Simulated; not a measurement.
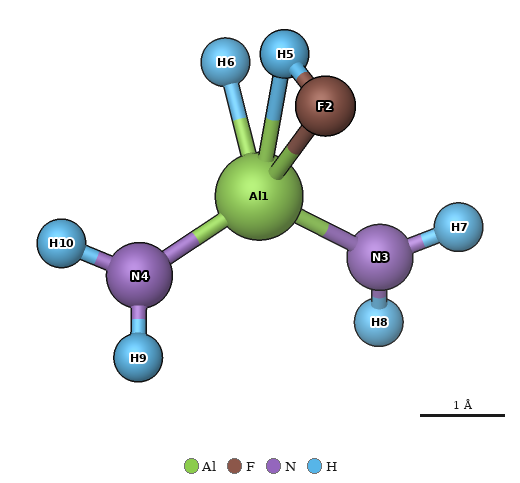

The input geometry (ball-and-stick view, seen at a tilt; atoms are numbered from 1 in the order of the input). Sticks mark near contacts. Bond lengths as drawn: Al–F 2.03 Å, Al–H 1.67 to 1.96 Å, Al–N 1.77 to 1.78 Å, F–H 1.00 Å and H–N 1.01 Å.

**Run report: AlN₂H₆F, molecular dynamics (part 1 of 4)**

The run: molecular dynamics of AlN₂H₆F. Method and program: RKS PBE0-D4/def2-SVP.

It belongs to a series of runs on one base structure; here: dynamics from the highest image of the converged band. Figures and captions count atoms from 1; the log counts them from 0 in places.

Input file:
```yaml
crystal:
  periodic: [false, false, false]
  atoms:
    - { symbol: Al, position_ang: [0.110101, 0.111037, 0.138483] }
    - { symbol: F, position_ang: [0.828123, -1.685305, 0.761136] }
    - { symbol: "N", position_ang: [0.735393, 0.192772, -1.52163] }
    - { symbol: "N", position_ang: [-1.590905, 0.421557, 0.527646] }
    - { symbol: H, position_ang: [1.182391, -0.97274, 1.371026] }
    - { symbol: H, position_ang: [1.079902, 0.373654, 1.477946] }
    - { symbol: H, position_ang: [1.542424, -0.309881, -1.870835] }
    - { symbol: H, position_ang: [0.405857, 0.843976, -2.223997] }
    - { symbol: H, position_ang: [-2.379102, 0.286172, -0.094115] }
    - { symbol: H, position_ang: [-1.914184, 0.738757, 1.43424] }
basis:
  gaussian: { orbitals: def2-SVP }
hamiltonian:
  xc: pbe0
  dispersion: d4
md:
  timestep: 0.5
  n_steps: 200
  ensemble: nve
  temperature: 100.0
  initial_velocities: maxwell_boltzmann
  seed: 11634
```

Run on 2 threads of Intel Xeon (Granite Rapids), 16 GiB of memory available, shared host.

Run as:
```bash
dft run input.yaml --threads 2 --pin off --max-ram 3072MiB --backend cpu --events-out ev --progress --plain --runs-dir out
```

Log:
```
Engine: dft, x86_64-unknown-linux-gnu
Functional definition: PBE0
  parameter a = 0.25
  parameter kappa = 0.804
  parameter beta = 0.06672455060314922
  exchange = (1 - a)*pbe_x(kappa = kappa, mu = beta*pi^2/3) + a*exact_x
  correlation = pbe_c(beta = beta)
953 factors; integrals over basis functions are off by at most 4.1e-4 eV
mean field evaluation 1: about -12366.2603 eV, gradient 7.6e1 eV
mean field evaluation 2: about -12352.1553 eV, gradient 1.1e2 eV
mean field evaluation 4: about -12377.6890 eV, gradient 3.7e0 eV
mean field evaluation 8: about -12377.7278 eV, gradient 2.2e-2 eV
mean field -12377.72780631 eV, -454.8731069565 hartree, gradient 9.8e-6 eV, S^2 0.000000; 0 other end points of the search recorded, 0 dependent functions left out
the calculation of the forces begins
reference -12377.72783641 eV, -454.8731080626 hartree; 21, 21 occupied and 69, 69 virtual orbitals, 953 factors
md step     0: t =     0.00 fs  T =   100.0 K  F+E_penalty+E_count = -12377.85376270 eV  E_kin = 0.103408 eV  conserved = -12377.75035470 eV  (25 SCF iters)
these checks for a lower state are left out or cut short: starts, cluster_reference, orbital_swaps, neighbouring_geometries, increment
953 factors; integrals over basis functions are off by at most 4.1e-4 eV
mean field evaluation 16: about -12377.7017 eV, gradient 8.7e-1 eV
mean field -12377.72198908 eV, -454.8728931773 hartree, gradient 7.6e-5 eV, S^2 0.000000; 0 other end points of the search recorded, 0 dependent functions left out
the calculation of the forces begins
reference -12377.72201915 eV, -454.8728942825 hartree; 21, 21 occupied and 69, 69 virtual orbitals, 953 factors
md step     1: t =     0.50 fs  T =    94.5 K  F+E_penalty+E_count = -12377.84793045 eV  E_kin = 0.097707 eV  conserved = -12377.75022349 eV  (25 SCF iters)
[... from here on the SCF iterations and repeated set-up lines of each step are left out, up to the last step ...]
md step     2: t =     1.00 fs  T =    79.9 K  F+E_penalty+E_count = -12377.83236547 eV  E_kin = 0.082578 eV  conserved = -12377.74978776 eV  (25 SCF iters)
md step     3: t =     1.50 fs  T =    62.5 K  F+E_penalty+E_count = -12377.81392292 eV  E_kin = 0.064679 eV  conserved = -12377.74924435 eV  (26 SCF iters)
md step     4: t =     2.00 fs  T =    50.4 K  F+E_penalty+E_count = -12377.80099385 eV  E_kin = 0.052103 eV  conserved = -12377.74889078 eV  (22 SCF iters)
md step     5: t =     2.50 fs  T =    48.4 K  F+E_penalty+E_count = -12377.79899782 eV  E_kin = 0.050066 eV  conserved = -12377.74893153 eV  (23 SCF iters)
md step     6: t =     3.00 fs  T =    56.1 K  F+E_penalty+E_count = -12377.80733378 eV  E_kin = 0.058012 eV  conserved = -12377.74932178 eV  (23 SCF iters)
md step     7: t =     3.50 fs  T =    67.9 K  F+E_penalty+E_count = -12377.82002908 eV  E_kin = 0.070218 eV  conserved = -12377.74981156 eV  (25 SCF iters)
md step     8: t =     4.00 fs  T =    76.7 K  F+E_penalty+E_count = -12377.82946577 eV  E_kin = 0.079327 eV  conserved = -12377.75013843 eV  (25 SCF iters)
md step     9: t =     4.50 fs  T =    77.6 K  F+E_penalty+E_count = -12377.83040939 eV  E_kin = 0.080234 eV  conserved = -12377.75017540 eV  (26 SCF iters)
md step    10: t =     5.00 fs  T =    69.8 K  F+E_penalty+E_count = -12377.82208720 eV  E_kin = 0.072141 eV  conserved = -12377.74994621 eV  (25 SCF iters)
md step    11: t =     5.50 fs  T =    56.4 K  F+E_penalty+E_count = -12377.80793831 eV  E_kin = 0.058371 eV  conserved = -12377.74956743 eV  (25 SCF iters)
md step    12: t =     6.00 fs  T =    43.2 K  F+E_penalty+E_count = -12377.79382695 eV  E_kin = 0.044636 eV  conserved = -12377.74919078 eV  (22 SCF iters)
md step    13: t =     6.50 fs  T =    35.5 K  F+E_penalty+E_count = -12377.78563143 eV  E_kin = 0.036671 eV  conserved = -12377.74896002 eV  (22 SCF iters)
md step    14: t =     7.00 fs  T =    36.7 K  F+E_penalty+E_count = -12377.78695397 eV  E_kin = 0.037986 eV  conserved = -12377.74896827 eV  (23 SCF iters)
md step    15: t =     7.50 fs  T =    46.8 K  F+E_penalty+E_count = -12377.79765485 eV  E_kin = 0.048434 eV  conserved = -12377.74922120 eV  (23 SCF iters)
md step    16: t =     8.00 fs  T =    62.0 K  F+E_penalty+E_count = -12377.81377887 eV  E_kin = 0.064150 eV  conserved = -12377.74962876 eV  (22 SCF iters)
md step    17: t =     8.50 fs  T =    76.4 K  F+E_penalty+E_count = -12377.82899094 eV  E_kin = 0.078957 eV  conserved = -12377.75003384 eV  (25 SCF iters)
md step    18: t =     9.00 fs  T =    83.9 K  F+E_penalty+E_count = -12377.83706538 eV  E_kin = 0.086801 eV  conserved = -12377.75026432 eV  (26 SCF iters)
md step    19: t =     9.50 fs  T =    81.6 K  F+E_penalty+E_count = -12377.83458332 eV  E_kin = 0.084386 eV  conserved = -12377.75019731 eV  (26 SCF iters)
md step    20: t =    10.00 fs  T =    70.6 K  F+E_penalty+E_count = -12377.82278708 eV  E_kin = 0.072955 eV  conserved = -12377.74983205 eV  (25 SCF iters)
md step    21: t =    10.50 fs  T =    56.2 K  F+E_penalty+E_count = -12377.80747376 eV  E_kin = 0.058137 eV  conserved = -12377.74933648 eV  (26 SCF iters)
md step    22: t =    11.00 fs  T =    45.8 K  F+E_penalty+E_count = -12377.79632758 eV  E_kin = 0.047337 eV  conserved = -12377.74899081 eV  (23 SCF iters)
md step    23: t =    11.50 fs  T =    44.1 K  F+E_penalty+E_count = -12377.79466080 eV  E_kin = 0.045653 eV  conserved = -12377.74900801 eV  (22 SCF iters)
md step    24: t =    12.00 fs  T =    51.1 K  F+E_penalty+E_count = -12377.80223934 eV  E_kin = 0.052872 eV  conserved = -12377.74936750 eV  (23 SCF iters)
md step    25: t =    12.50 fs  T =    61.6 K  F+E_penalty+E_count = -12377.81357728 eV  E_kin = 0.063741 eV  conserved = -12377.74983590 eV  (26 SCF iters)
md step    26: t =    13.00 fs  T =    68.9 K  F+E_penalty+E_count = -12377.82140922 eV  E_kin = 0.071259 eV  conserved = -12377.75015057 eV  (26 SCF iters)
md step    27: t =    13.50 fs  T =    68.2 K  F+E_penalty+E_count = -12377.82070312 eV  E_kin = 0.070525 eV  conserved = -12377.75017806 eV  (25 SCF iters)
md step    28: t =    14.00 fs  T =    58.9 K  F+E_penalty+E_count = -12377.81082568 eV  E_kin = 0.060885 eV  conserved = -12377.74994025 eV  (26 SCF iters)
md step    29: t =    14.50 fs  T =    44.3 K  F+E_penalty+E_count = -12377.79532881 eV  E_kin = 0.045773 eV  conserved = -12377.74955613 eV  (26 SCF iters)
md step    30: t =    15.00 fs  T =    29.9 K  F+E_penalty+E_count = -12377.78014011 eV  E_kin = 0.030962 eV  conserved = -12377.74917853 eV  (22 SCF iters)
md step    31: t =    15.50 fs  T =    21.5 K  F+E_penalty+E_count = -12377.77114307 eV  E_kin = 0.022195 eV  conserved = -12377.74894839 eV  (23 SCF iters)
md step    32: t =    16.00 fs  T =    22.2 K  F+E_penalty+E_count = -12377.77192893 eV  E_kin = 0.022974 eV  conserved = -12377.74895458 eV  (23 SCF iters)
md step    33: t =    16.50 fs  T =    32.1 K  F+E_penalty+E_count = -12377.78238983 eV  E_kin = 0.033189 eV  conserved = -12377.74920123 eV  (23 SCF iters)
md step    34: t =    17.00 fs  T =    47.4 K  F+E_penalty+E_count = -12377.79866291 eV  E_kin = 0.049061 eV  conserved = -12377.74960150 eV  (23 SCF iters)
md step    35: t =    17.50 fs  T =    62.4 K  F+E_penalty+E_count = -12377.81451120 eV  E_kin = 0.064505 eV  conserved = -12377.75000573 eV  (26 SCF iters)
md step    36: t =    18.00 fs  T =    71.0 K  F+E_penalty+E_count = -12377.82369910 eV  E_kin = 0.073450 eV  conserved = -12377.75024941 eV  (26 SCF iters)
md step    37: t =    18.50 fs  T =    70.0 K  F+E_penalty+E_count = -12377.82258203 eV  E_kin = 0.072372 eV  conserved = -12377.75021019 eV  (25 SCF iters)
md step    38: t =    19.00 fs  T =    60.0 K  F+E_penalty+E_count = -12377.81196721 eV  E_kin = 0.062093 eV  conserved = -12377.74987392 eV  (26 SCF iters)
md step    39: t =    19.50 fs  T =    46.3 K  F+E_penalty+E_count = -12377.79722029 eV  E_kin = 0.047836 eV  conserved = -12377.74938422 eV  (26 SCF iters)
md step    40: t =    20.00 fs  T =    35.7 K  F+E_penalty+E_count = -12377.78595210 eV  E_kin = 0.036946 eV  conserved = -12377.74900648 eV  (22 SCF iters)
md step    41: t =    20.50 fs  T =    33.8 K  F+E_penalty+E_count = -12377.78396117 eV  E_kin = 0.034993 eV  conserved = -12377.74896848 eV  (25 SCF iters)
md step    42: t =    21.00 fs  T =    41.1 K  F+E_penalty+E_count = -12377.79182959 eV  E_kin = 0.042542 eV  conserved = -12377.74928751 eV  (23 SCF iters)
md step    43: t =    21.50 fs  T =    53.1 K  F+E_penalty+E_count = -12377.80466105 eV  E_kin = 0.054902 eV  conserved = -12377.74975911 eV  (23 SCF iters)
md step    44: t =    22.00 fs  T =    62.9 K  F+E_penalty+E_count = -12377.81512293 eV  E_kin = 0.065004 eV  conserved = -12377.75011941 eV  (26 SCF iters)
md step    45: t =    22.50 fs  T =    65.0 K  F+E_penalty+E_count = -12377.81746546 eV  E_kin = 0.067254 eV  conserved = -12377.75021123 eV  (26 SCF iters)
md step    46: t =    23.00 fs  T =    58.0 K  F+E_penalty+E_count = -12377.81003777 eV  E_kin = 0.060008 eV  conserved = -12377.75002944 eV  (26 SCF iters)
md step    47: t =    23.50 fs  T =    44.3 K  F+E_penalty+E_count = -12377.79549492 eV  E_kin = 0.045821 eV  conserved = -12377.74967364 eV  (26 SCF iters)
md step    48: t =    24.00 fs  T =    29.0 K  F+E_penalty+E_count = -12377.77930134 eV  E_kin = 0.030014 eV  conserved = -12377.74928737 eV  (23 SCF iters)
md step    49: t =    24.50 fs  T =    17.8 K  F+E_penalty+E_count = -12377.76746481 eV  E_kin = 0.018452 eV  conserved = -12377.74901264 eV  (22 SCF iters)
md step    50: t =    25.00 fs  T =    14.8 K  F+E_penalty+E_count = -12377.76427247 eV  E_kin = 0.015322 eV  conserved = -12377.74895007 eV  (21 SCF iters)
md step    51: t =    25.50 fs  T =    20.9 K  F+E_penalty+E_count = -12377.77069714 eV  E_kin = 0.021573 eV  conserved = -12377.74912394 eV  (23 SCF iters)
md step    52: t =    26.00 fs  T =    33.4 K  F+E_penalty+E_count = -12377.78402224 eV  E_kin = 0.034552 eV  conserved = -12377.74947018 eV  (23 SCF iters)
md step    53: t =    26.50 fs  T =    47.4 K  F+E_penalty+E_count = -12377.79886396 eV  E_kin = 0.049007 eV  conserved = -12377.74985719 eV  (22 SCF iters)
md step    54: t =    27.00 fs  T =    57.2 K  F+E_penalty+E_count = -12377.80926116 eV  E_kin = 0.059133 eV  conserved = -12377.75012839 eV  (25 SCF iters)
md step    55: t =    27.50 fs  T =    59.0 K  F+E_penalty+E_count = -12377.81114208 eV  E_kin = 0.060987 eV  conserved = -12377.75015554 eV  (26 SCF iters)
md step    56: t =    28.00 fs  T =    52.6 K  F+E_penalty+E_count = -12377.80429039 eV  E_kin = 0.054389 eV  conserved = -12377.74990134 eV  (26 SCF iters)
md step    57: t =    28.50 fs  T =    41.9 K  F+E_penalty+E_count = -12377.79282219 eV  E_kin = 0.043349 eV  conserved = -12377.74947344 eV  (26 SCF iters)
md step    58: t =    29.00 fs  T =    33.2 K  F+E_penalty+E_count = -12377.78342589 eV  E_kin = 0.034320 eV  conserved = -12377.74910637 eV  (23 SCF iters)
md step    59: t =    29.50 fs  T =    31.7 K  F+E_penalty+E_count = -12377.78176056 eV  E_kin = 0.032735 eV  conserved = -12377.74902606 eV  (23 SCF iters)
md step    60: t =    30.00 fs  T =    38.5 K  F+E_penalty+E_count = -12377.78907298 eV  E_kin = 0.039793 eV  conserved = -12377.74928032 eV  (23 SCF iters)
md step    61: t =    30.50 fs  T =    50.1 K  F+E_penalty+E_count = -12377.80148291 eV  E_kin = 0.051780 eV  conserved = -12377.74970298 eV  (22 SCF iters)
md step    62: t =    31.00 fs  T =    60.3 K  F+E_penalty+E_count = -12377.81244647 eV  E_kin = 0.062396 eV  conserved = -12377.75005072 eV  (25 SCF iters)
md step    63: t =    31.50 fs  T =    64.1 K  F+E_penalty+E_count = -12377.81644334 eV  E_kin = 0.066278 eV  conserved = -12377.75016571 eV  (26 SCF iters)
md step    64: t =    32.00 fs  T =    59.4 K  F+E_penalty+E_count = -12377.81148370 eV  E_kin = 0.061453 eV  conserved = -12377.75003039 eV  (26 SCF iters)
md step    65: t =    32.50 fs  T =    48.1 K  F+E_penalty+E_count = -12377.79950187 eV  E_kin = 0.049774 eV  conserved = -12377.74972800 eV  (26 SCF iters)
md step    66: t =    33.00 fs  T =    34.6 K  F+E_penalty+E_count = -12377.78512456 eV  E_kin = 0.035740 eV  conserved = -12377.74938437 eV  (25 SCF iters)
md step    67: t =    33.50 fs  T =    23.8 K  F+E_penalty+E_count = -12377.77369149 eV  E_kin = 0.024565 eV  conserved = -12377.74912602 eV  (23 SCF iters)
md step    68: t =    34.00 fs  T =    19.5 K  F+E_penalty+E_count = -12377.76923799 eV  E_kin = 0.020193 eV  conserved = -12377.74904541 eV  (22 SCF iters)
md step    69: t =    34.50 fs  T =    23.1 K  F+E_penalty+E_count = -12377.77302692 eV  E_kin = 0.023857 eV  conserved = -12377.74916994 eV  (22 SCF iters)
md step    70: t =    35.00 fs  T =    32.6 K  F+E_penalty+E_count = -12377.78312001 eV  E_kin = 0.033670 eV  conserved = -12377.74944982 eV  (22 SCF iters)
md step    71: t =    35.50 fs  T =    43.9 K  F+E_penalty+E_count = -12377.79516933 eV  E_kin = 0.045394 eV  conserved = -12377.74977540 eV  (25 SCF iters)
md step    72: t =    36.00 fs  T =    52.4 K  F+E_penalty+E_count = -12377.80415446 eV  E_kin = 0.054140 eV  conserved = -12377.75001461 eV  (25 SCF iters)
md step    73: t =    36.50 fs  T =    54.6 K  F+E_penalty+E_count = -12377.80646955 eV  E_kin = 0.056413 eV  conserved = -12377.75005612 eV  (25 SCF iters)
md step    74: t =    37.00 fs  T =    50.1 K  F+E_penalty+E_count = -12377.80164124 eV  E_kin = 0.051782 eV  conserved = -12377.74985914 eV  (26 SCF iters)
md step    75: t =    37.50 fs  T =    41.9 K  F+E_penalty+E_count = -12377.79288060 eV  E_kin = 0.043380 eV  conserved = -12377.74950094 eV  (26 SCF iters)
md step    76: t =    38.00 fs  T =    35.4 K  F+E_penalty+E_count = -12377.78579545 eV  E_kin = 0.036622 eV  conserved = -12377.74917373 eV  (23 SCF iters)
md step    77: t =    38.50 fs  T =    35.1 K  F+E_penalty+E_count = -12377.78541983 eV  E_kin = 0.036338 eV  conserved = -12377.74908209 eV  (23 SCF iters)
md step    78: t =    39.00 fs  T =    42.4 K  F+E_penalty+E_count = -12377.79314645 eV  E_kin = 0.043855 eV  conserved = -12377.74929166 eV  (23 SCF iters)
md step    79: t =    39.50 fs  T =    54.2 K  F+E_penalty+E_count = -12377.80575650 eV  E_kin = 0.056082 eV  conserved = -12377.74967439 eV  (23 SCF iters)
md step    80: t =    40.00 fs  T =    65.1 K  F+E_penalty+E_count = -12377.81732355 eV  E_kin = 0.067312 eV  conserved = -12377.75001154 eV  (25 SCF iters)
md step    81: t =    40.50 fs  T =    70.0 K  F+E_penalty+E_count = -12377.82251551 eV  E_kin = 0.072371 eV  conserved = -12377.75014485 eV  (26 SCF iters)
md step    82: t =    41.00 fs  T =    66.8 K  F+E_penalty+E_count = -12377.81908192 eV  E_kin = 0.069040 eV  conserved = -12377.75004209 eV  (25 SCF iters)
md step    83: t =    41.50 fs  T =    56.8 K  F+E_penalty+E_count = -12377.80845875 eV  E_kin = 0.058688 eV  conserved = -12377.74977044 eV  (25 SCF iters)
md step    84: t =    42.00 fs  T =    43.9 K  F+E_penalty+E_count = -12377.79479007 eV  E_kin = 0.045347 eV  conserved = -12377.74944338 eV  (26 SCF iters)
md step    85: t =    42.50 fs  T =    32.8 K  F+E_penalty+E_count = -12377.78315001 eV  E_kin = 0.033969 eV  conserved = -12377.74918056 eV  (23 SCF iters)
md step    86: t =    43.00 fs  T =    27.6 K  F+E_penalty+E_count = -12377.77763573 eV  E_kin = 0.028560 eV  conserved = -12377.74907530 eV  (23 SCF iters)
md step    87: t =    43.50 fs  T =    29.7 K  F+E_penalty+E_count = -12377.77988650 eV  E_kin = 0.030722 eV  conserved = -12377.74916405 eV  (23 SCF iters)
md step    88: t =    44.00 fs  T =    37.8 K  F+E_penalty+E_count = -12377.78851277 eV  E_kin = 0.039101 eV  conserved = -12377.74941134 eV  (23 SCF iters)
md step    89: t =    44.50 fs  T =    48.3 K  F+E_penalty+E_count = -12377.79966225 eV  E_kin = 0.049941 eV  conserved = -12377.74972164 eV  (25 SCF iters)
md step    90: t =    45.00 fs  T =    56.6 K  F+E_penalty+E_count = -12377.80853596 eV  E_kin = 0.058565 eV  conserved = -12377.74997106 eV  (25 SCF iters)
md step    91: t =    45.50 fs  T =    59.3 K  F+E_penalty+E_count = -12377.81134876 eV  E_kin = 0.061302 eV  conserved = -12377.75004653 eV  (25 SCF iters)
md step    92: t =    46.00 fs  T =    55.3 K  F+E_penalty+E_count = -12377.80708334 eV  E_kin = 0.057191 eV  conserved = -12377.74989249 eV  (26 SCF iters)
md step    93: t =    46.50 fs  T =    47.1 K  F+E_penalty+E_count = -12377.79828194 eV  E_kin = 0.048721 eV  conserved = -12377.74956051 eV  (25 SCF iters)
md step    94: t =    47.00 fs  T =    39.6 K  F+E_penalty+E_count = -12377.79015858 eV  E_kin = 0.040940 eV  conserved = -12377.74921904 eV  (23 SCF iters)
md step    95: t =    47.50 fs  T =    37.6 K  F+E_penalty+E_count = -12377.78798237 eV  E_kin = 0.038911 eV  conserved = -12377.74907152 eV  (23 SCF iters)
md step    96: t =    48.00 fs  T =    43.3 K  F+E_penalty+E_count = -12377.79401899 eV  E_kin = 0.044806 eV  conserved = -12377.74921269 eV  (23 SCF iters)
md step    97: t =    48.50 fs  T =    54.7 K  F+E_penalty+E_count = -12377.80612469 eV  E_kin = 0.056570 eV  conserved = -12377.74955426 eV  (22 SCF iters)
md step    98: t =    49.00 fs  T =    66.9 K  F+E_penalty+E_count = -12377.81905026 eV  E_kin = 0.069150 eV  conserved = -12377.74990022 eV  (25 SCF iters)
md step    99: t =    49.50 fs  T =    74.7 K  F+E_penalty+E_count = -12377.82738375 eV  E_kin = 0.077295 eV  conserved = -12377.75008840 eV  (26 SCF iters)
md step   100: t =    50.00 fs  T =    75.4 K  F+E_penalty+E_count = -12377.82807464 eV  E_kin = 0.078009 eV  conserved = -12377.75006537 eV  (26 SCF iters)
md step   101: t =    50.50 fs  T =    69.1 K  F+E_penalty+E_count = -12377.82135329 eV  E_kin = 0.071482 eV  conserved = -12377.74987172 eV  (25 SCF iters)
md step   102: t =    51.00 fs  T =    58.6 K  F+E_penalty+E_count = -12377.81016897 eV  E_kin = 0.060573 eV  conserved = -12377.74959603 eV  (25 SCF iters)
md step   103: t =    51.50 fs  T =    47.8 K  F+E_penalty+E_count = -12377.79880648 eV  E_kin = 0.049466 eV  conserved = -12377.74934095 eV  (22 SCF iters)
md step   104: t =    52.00 fs  T =    40.7 K  F+E_penalty+E_count = -12377.79125040 eV  E_kin = 0.042055 eV  conserved = -12377.74919589 eV  (25 SCF iters)
```

Time and hardware: the PBE0-D4/def2-SVP dynamics run behind this (10 atoms in its input) took 5.2 min on 2 threads of Intel Xeon 6975P-C (Granite Rapids). The machine was shared with other jobs. The program was a development build.
